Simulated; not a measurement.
# CuI3: from a guess to a relaxed structure

Where does this trial cell of CuI3 go when cell and atoms are let free?

Method: DFT PBE, scalar-relativistic, plane waves, PAW.

## 1. Starting point

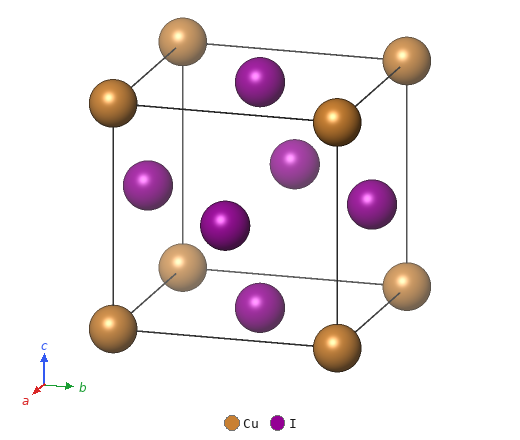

The starting structure, seen slightly off an axis (copper orange, iodine purple). Atoms on the faces are drawn again on the opposite ones.

Structure file:

```xyz
4
Lattice="5.4372 0.0000 0.0000 0.0000 5.4372 0.0000 0.0000 0.0000 5.4372" Properties=species:S:1:pos:R:3 pbc="T T T"
Cu    0.0000    0.0000    0.0000
I     0.0000    2.7186    2.7186
I     2.7186    0.0000    2.7186
I     2.7186    2.7186    0.0000
```

Recipe of the guess: species swapped into a database cell of MnNi3 (Pm-3m, No. 221), with Cu on the Mn sites and I on the Ni sites. The dimensions are guesses.

## 2. A first look at the guess

Input file input.yaml:

```yaml
crystal:
  lattice:
    - [5.4372163, 0.0, 0.0]
    - [0.0, 5.4372163, 0.0]
    - [0.0, 0.0, 5.4372163]
  atoms:
    - { symbol: Cu, position: [0.0, 0.0, 0.0], spin: 1.0 }
    - { symbol: I, position: [0.0, 0.5, 0.5] }
    - { symbol: I, position: [0.5, 0.0, 0.5] }
    - { symbol: I, position: [0.5, 0.5, 0.0] }
basis:
  ecutwfc: 420
kpoints:
  mp_grid: { grid: [4, 4, 4] }
hamiltonian:
  xc: pbe
scf:
  occupations: { method: gaussian, width: 0.1 }
  lower_state_search: "off"
output:
  forces: true
  stress: true
  eigenvalues: true
  populations: true
magnetization:
  spin_polarized: true
```

Command:

```sh
$ dft run input.yaml --threads 1 --pin off --max-ram 2048MiB --backend cpu --events-out ev --progress --plain --runs-dir out
```

Standard output, shortened:

```text
[...]
SCF converged after 19 iterations
Magnetization: 0.0003 μB (35.0002 up, 34.9998 down)
Absolute magnetization: 0.0003 μB (∫|ρ↑−ρ↓|, with the PAW one-centre terms)
Spin contamination: 0.0000 ħ² per cell (⟨S²⟩ above its minimum at these occupations)
Per-site moments (μB) at R_I (Å): [(-2.3748062080261788e-7, 1.5859356630595622), (0.00010393885695860559, 1.5859356630595622), (0.00010393885695981547, 1.5859356630595622), (0.00010393885695842231, 1.5859356630595622)]
Free energy (F): -29160.528157 eV
[...]
E sigma→0 (E₀):  -29160.510345 eV
Entropy (-TS):   -0.035624 eV (-8.906 meV/atom)
Fermi energy:    4.493414 eV
[...]
--- Forces (eV/Å), atoms counted from 1 ---
  atom   1  Cu    -0.00000000     0.00000000     0.00000000
  atom   2  I      0.00000000     0.00000000    -0.00000000
  atom   3  I      0.00000000    -0.00000000     0.00000000
  atom   4  I      0.00000000    -0.00000000     0.00000000
[...]
--- Stress (GPa, compression-positive) ---
       -2.722171       0.000000       0.000000
        0.000000      -2.722171       0.000000
        0.000000       0.000000      -2.722171
  P = ⅓ Tr σ = -2.7222 GPa (-27.222 kbar)
--- Band table (eV; the first three rows and the last of 20) ---
[...]
--- Löwdin populations: 4 sites ---
  site symbol       q [e]    m [muB]
     0     Cu     18.4700    -0.0000
     1      I     17.1411     0.0001
     2      I     17.1411     0.0001
     3      I     17.1411     0.0001
  spilling = 0.001526 (of n_electrons = 70.000000)
```

Wall time 24 s (1 thread of Arm Neoverse V1, shared host); peak memory 0.46 GiB.

Site by site:

| atom | Löwdin electrons |
| --- | --- |
| Cu1 | 18.47 |
| I2 | 17.14 |
| I3 | 17.14 |
| I4 | 17.14 |

Read-out: pressure -2.7 GPa, largest force 0.00 eV/Å, gap on this mesh none (metal). The relaxation goes to the converged mesh at once.

(Part 1 of 3 ends here.)
